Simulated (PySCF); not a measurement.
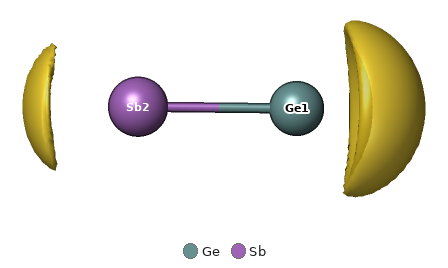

GeSb (doublet). Isosurface of the ELF at 0.85 (yellow), seen from one side. Only the valence region is drawn (cores and ρ < 0.01 e/Å³ removed).

Core potentials replace the inner electrons of Sb.

Method: PBE0/def2-SVP, non-relativistic Hamiltonian with scalar-relativistic core potentials where named, at a bond length of 2.452 Å in PySCF 2.14.0.

Question: Where are the electrons localised?

Answer: The ELF exceeds this value in one lobe on Ge, pointing away from the bonds (non-bonding electrons) and one lobe on Sb, pointing away from the bonds (non-bonding electrons).

Values along some short contacts:
Ge–Sb (2.45 Å): the ELF is about 0.65 at the midpoint.
